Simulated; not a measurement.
# Geometry relaxation, with input and output: SiH6SO2 (part 1 of 2)

SiH6SO2, computed with RKS PBE-D4/6-31G*.

The input holds or restrains some coordinates. It belongs to a series of runs on one base structure; here: pulled along the bonds that form and break, towards end A.

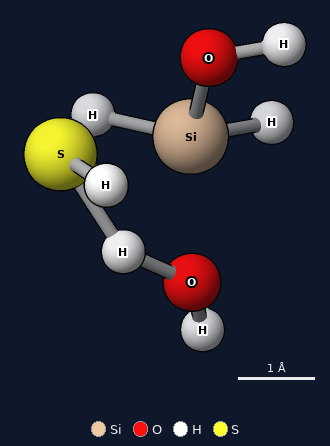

*The starting structure (ball-and-stick view, seen at a tilt).*

Bond lengths as drawn: H–O 1.01 to 1.23 Å, H–S 1.40 to 1.57 Å, H–Si 1.46 Å and O–Si 1.68 Å.

**Summary**

```tsv
quantity	value
outcome	converged under the restraints of the input
total energy	−22892.0271 eV
mean-field energy	−22891.8286 eV
largest force (length of the vector) at the end, held atoms and coordinates included	0.507 eV/Å
hardware	1 thread of Intel Xeon (Granite Rapids), 192 GiB of memory available, shared host
wall time	17 s
peak memory	0.14 GiB
```

**Input**
```yaml
crystal:
  periodic: [false, false, false]
  atoms:
    - { symbol: Si, position_ang: [0.0, 0.0, 0.0] }
    - { symbol: O, position_ang: [0.0, 0.0, 2.03] }
    - { symbol: H, position_ang: [-0.9095, -0.2814, 2.3671] }
    - { symbol: O, position_ang: [1.5842, 0.0, -0.5594] }
    - { symbol: H, position_ang: [1.9006, -0.9521, -0.6761] }
    - { symbol: H, position_ang: [-0.6877, 1.1914, -0.4862] }
    - { symbol: H, position_ang: [-0.6877, -1.1914, -0.4862] }
    - { symbol: S, position_ang: [1.2901, 1.9456, 0.7757] }
    - { symbol: H, position_ang: [2.367, 1.5107, 1.5575] }
    - { symbol: H, position_ang: [0.6763, 1.0199, 1.8816] }
basis:
  gaussian: { orbitals: "6-31G*" }
hamiltonian:
  xc: pbe
  dispersion: d4
relax:
  f_tol: 0.15
  max_steps: 25
  restrain:
    - { distance: [0, 7], at: 3.36, k: 30.0 }
    - { distance: [9, 1], at: 2.21, k: 30.0 }
    - { distance: [0, 1], at: 1.68, k: 30.0 }
    - { distance: [9, 7], at: 1.4, k: 30.0 }
output:
  orbitals: {}
```

Run as:
```bash
dft run input.yaml --threads 1 --pin off --max-ram 2048MiB --backend cpu --events-out ev --progress --plain --runs-dir out
```

**The program's output**
```
The last accepted step is kept in [file] (removed where the run ends without a failure and the disk answers)
Engine: dft, x86_64-unknown-linux-gnu
Functional definition: PBE
  parameter kappa = 0.804
  parameter beta = 0.06672455060314922
  exchange = pbe_x(kappa = kappa, mu = beta*pi^2/3)
  correlation = pbe_c(beta = beta)
966 factors; their error is unknown
mean field evaluation 1: about -22879.9962 eV, gradient 7.0e1 eV
mean field evaluation 2: about -22829.2601 eV, gradient 1.7e2 eV
mean field evaluation 4: about -22888.4867 eV, gradient 1.7e1 eV
mean field evaluation 8: about -22889.0366 eV, gradient 1.0e-1 eV
mean field evaluation 16: about -22888.9727 eV, gradient 1.6e-4 eV
mean field -22888.97271167 eV, -841.1542324510 hartree, gradient 4.7e-5 eV, S^2 0.000000; 0 other end points of the search recorded, 0 dependent functions left out
the calculation of the forces begins
reference -22888.97274567 eV, -841.1542337005 hartree; 26, 26 occupied and 54, 54 virtual orbitals, 966 factors
relax step   1: F+E_penalty+E_count = -22889.18797727 eV  Δ(F+E_penalty+E_count) = +0.000e0 eV  max|allowed force component| = 3.642e0 eV/Å  E_restraint = 28.73481797 eV  max|allowed force component, restraints' pulls added| = 2.863e1 eV/Å  Δτ_max = 0.0000 Å  (27 SCF iters, accepted)
  distance Si 0 - S 7 = 2.4600 Å
  distance H 9 - O 1 = 1.2327 Å
  distance Si 0 - O 1 = 2.0300 Å
  distance H 9 - S 7 = 1.5674 Å
these checks for a lower state are left out or cut short: starts, cluster_reference, orbital_swaps, neighbouring_geometries, increment
966 factors; their error is unknown
mean field -22889.89761742 eV, -841.1882221105 hartree, gradient 1.2e-5 eV, S^2 0.000000; 0 other end points of the search recorded, 0 dependent functions left out
[... from here on the field's lines of each further geometry are left out, up to the last ...]
relax step   2: F+E_penalty+E_count = -22890.10920405 eV  Δ(F+E_penalty+E_count) = -9.212e-1 eV  max|allowed force component| = 3.101e0 eV/Å  E_restraint = 13.88733744 eV  max|allowed force component, restraints' pulls added| = 2.062e1 eV/Å  Δτ_max = 0.1949 Å  (34 SCF iters, accepted)
relax step   3: F+E_penalty+E_count = -22890.60788794 eV  Δ(F+E_penalty+E_count) = -4.987e-1 eV  max|allowed force component| = 4.299e0 eV/Å  E_restraint = 3.92873494 eV  max|allowed force component, restraints' pulls added| = 9.982e0 eV/Å  Δτ_max = 0.1947 Å  (31 SCF iters, accepted)
relax step   4: F+E_penalty+E_count = -22891.27324870 eV  Δ(F+E_penalty+E_count) = -6.654e-1 eV  max|allowed force component| = 2.915e0 eV/Å  E_restraint = 0.25352372 eV  max|allowed force component, restraints' pulls added| = 2.852e0 eV/Å  Δτ_max = 0.1948 Å  (32 SCF iters, accepted)
relax step   5: F+E_penalty+E_count = -22891.83516614 eV  Δ(F+E_penalty+E_count) = -5.619e-1 eV  max|allowed force component| = 9.103e-1 eV/Å  E_restraint = 0.00429018 eV  max|allowed force component, restraints' pulls added| = 9.970e-1 eV/Å  Δτ_max = 0.1923 Å  (29 SCF iters, accepted)
relax step   6: F+E_penalty+E_count = -22891.93504218 eV  Δ(F+E_penalty+E_count) = -9.988e-2 eV  max|allowed force component| = 5.621e-1 eV/Å  E_restraint = 0.00322891 eV  max|allowed force component, restraints' pulls added| = 5.621e-1 eV/Å  Δτ_max = 0.1999 Å  (32 SCF iters, accepted)
relax step   7: F+E_penalty+E_count = -22891.98546624 eV  Δ(F+E_penalty+E_count) = -5.042e-2 eV  max|allowed force component| = 4.428e-1 eV/Å  E_restraint = 0.00475307 eV  max|allowed force component, restraints' pulls added| = 3.043e-1 eV/Å  Δτ_max = 0.2000 Å  (26 SCF iters, accepted)
relax step   8: F+E_penalty+E_count = -22892.01054284 eV  Δ(F+E_penalty+E_count) = -2.508e-2 eV  max|allowed force component| = 4.212e-1 eV/Å  E_restraint = 0.00780102 eV  max|allowed force component, restraints' pulls added| = 2.278e-1 eV/Å  Δτ_max = 0.1999 Å  (27 SCF iters, accepted)
relax step   9: F+E_penalty+E_count = -22892.02199920 eV  Δ(F+E_penalty+E_count) = -1.146e-2 eV  max|allowed force component| = 4.155e-1 eV/Å  E_restraint = 0.00712542 eV  max|allowed force component, restraints' pulls added| = 1.324e-1 eV/Å  Δτ_max = 0.1999 Å  (27 SCF iters, accepted)
relax step  10: F+E_penalty+E_count = -22892.01537156 eV  Δ(F+E_penalty+E_count) = +6.628e-3 eV  max|allowed force component| = 5.071e-1 eV/Å  E_restraint = 0.00679392 eV  max|allowed force component, restraints' pulls added| = 4.591e-1 eV/Å  Δτ_max = 0.1763 Å  (27 SCF iters, rejected (line search))
the calculation of the forces begins
reference -22891.82855590 eV, -841.2591827907 hartree; 26, 26 occupied and 54, 54 virtual orbitals, 966 factors
relax step  11: F+E_penalty+E_count = -22892.02709832 eV  Δ(F+E_penalty+E_count) = -5.099e-3 eV  max|allowed force component| = 4.097e-1 eV/Å  E_restraint = 0.00642088 eV  max|allowed force component, restraints' pulls added| = 1.015e-1 eV/Å  Δτ_max = 0.0847 Å  (26 SCF iters, accepted)
  distance Si 0 - S 7 = 3.3713 Å
  distance H 9 - O 1 = 2.2095 Å
  distance Si 0 - O 1 = 1.6824 Å
  distance H 9 - S 7 = 1.3829 Å
966 factors; their error is unknown
mean field evaluation 96: about -22845.2380 eV, gradient 1.5e2 eV
```

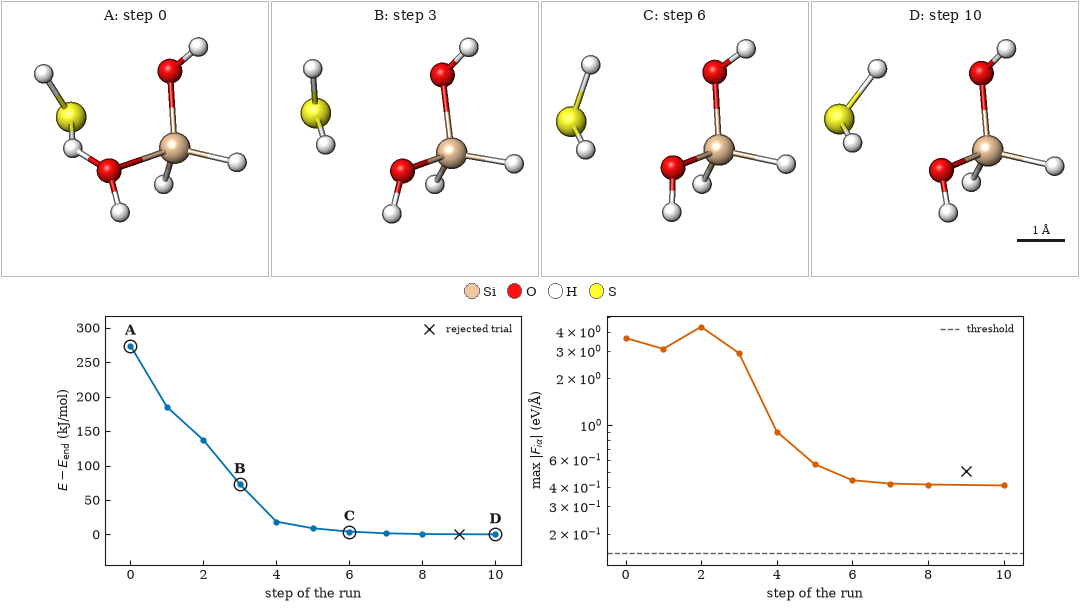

*Frames of the restrained relaxation (ball-and-stick view, seen at a tilt) above the curves, on which the letters mark them (the first geometry is step 0 here and step 1 in the log).*

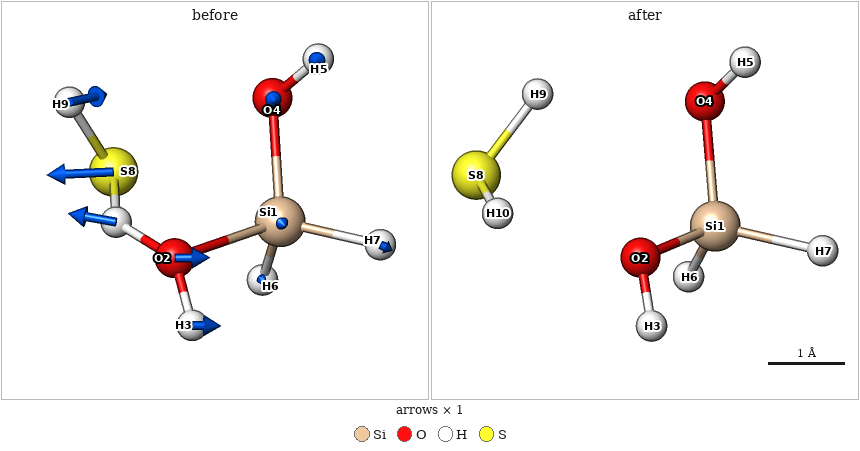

*Before (left) and after (right) the restrained relaxation, at one scale (ball-and-stick view, seen at a tilt). The blue arrows give the displacements, at true length.*

The energy falls by 273.9 kJ/mol in 10 geometry steps. Largest force component: 3.6 eV/Å at the start, 0.41 eV/Å at the end. The line search rejected the trial step at point 9 (counted from 0) and went back. The largest move after the best rigid fit is that of S8, 0.89 Å. By element the largest moves are S 0.89 Å, H 0.80 Å, O 0.48 Å, Si 0.16 Å. Among the contacts that change: O2–H10 1.233 → 2.209 Å, Si1–O2 2.030 → 1.682 Å, S8–H10 1.567 → 1.383 Å, Si1–H7 1.459 → 1.510 Å. Among the angles that change: H9–S8–H10 74.0° → 91.5°, O2–Si1–H6 109.5° → 114.3°, Si1–O2–H3 109.5° → 113.9°. (Atoms are counted from 1 in the order of the input.)

```
mean field -22891.82851921 eV, -841.2591814424 hartree, gradient 2.6e-5 eV, S^2 0.000000; 1 other end points of the search recorded, 0 dependent functions left out
the calculation of the forces begins
reference -22891.82855590 eV, -841.2591827907 hartree; 26, 26 occupied and 54, 54 virtual orbitals, 966 factors
Total energy: -22892.02713501 eV, -841.2664804382 hartree
Atom 0 at    -0.069652    -0.129159     0.054205 Å, force    -0.055775    -0.250047    -0.244769 eV/Å
Atom 1 at    -0.153640    -0.324105     1.723204 Å, force    -0.079795     0.003039     0.064309 eV/Å
Atom 2 at    -1.058737    -0.477680     2.058499 Å, force     0.040279    -0.028828     0.018982 eV/Å
Atom 3 at     1.544829    -0.202338    -0.390415 Å, force    -0.033438    -0.078324    -0.019010 eV/Å
Atom 4 at     1.884577    -1.117789    -0.435756 Å, force    -0.016575     0.053839     0.020654 eV/Å
Atom 5 at    -0.612136     1.166420    -0.438548 Å, force    -0.005206    -0.008451    -0.003961 eV/Å
Atom 6 at    -0.809663    -1.280047    -0.584909 Å, force    -0.013811     0.012033     0.009241 eV/Å
Atom 7 at     1.529272     2.501990     1.427615 Å, force     0.028688    -0.135793     0.409677 eV/Å
Atom 8 at     2.306851     1.593069     0.773888 Å, force    -0.066358     0.064644     0.030018 eV/Å
Atom 9 at     0.971598     1.512340     2.216217 Å, force     0.201991     0.367888    -0.285141 eV/Å
Dipole moment:    -0.310105    -0.667931    -0.000104 e Å
```

**Trajectory as extended XYZ (Å, eV, eV/Å), 11 frames, from step=1 to step=11**
```
10
Properties=species:S:1:pos:R:3:forces:R:3 step=1 energy=-22889.18798
Si    0.0000    0.0000    0.0000    1.6223   1.5448   1.7912
O     0.0000    0.0000    2.0300   -1.6651  -2.5842  -2.0994
H    -0.9095   -0.2814    2.3671    0.9396   0.6536   0.0897
O     1.5842    0.0000   -0.5594    0.4896  -3.6425  -1.0565
H     1.9006   -0.9521   -0.6761   -0.1659   0.4978  -0.4110
H    -0.6877    1.1914   -0.4862   -1.0150   0.1328  -0.1702
H    -0.6877   -1.1914   -0.4862   -0.3401  -0.9124   0.2348
S     1.2901    1.9456    0.7757    1.0534   2.5749   2.7002
H     2.3670    1.5107    1.5575   -0.0861   0.3235  -1.0148
H     0.6763    1.0199    1.8816   -0.8327   1.4116  -0.0640
10
Properties=species:S:1:pos:R:3:forces:R:3 step=2 energy=-22890.10920
Si   -0.0506   -0.0928    0.0193    2.0131   3.1011   2.1797
O    -0.0668   -0.1206    1.9542    0.3519  -0.8434  -2.6960
H    -0.9270   -0.2895    2.3743   -0.4319  -0.0092   0.0285
O     1.5632   -0.0276   -0.5565   -0.7185  -2.2296  -0.0830
H     1.9022   -0.9555   -0.6822   -0.1033   0.2600  -0.1930
H    -0.6946    1.1794   -0.4820   -0.3499  -0.5827   0.1931
H    -0.7006   -1.2173   -0.4899   -1.0170  -2.0289  -0.4693
S     1.3727    2.1004    0.8606    0.0380   0.5926   2.3907
H     2.3816    1.5099    1.5578    0.7996   0.3598  -0.5926
H     0.7533    1.1563    1.8484   -0.5821   1.3803  -0.7582
```
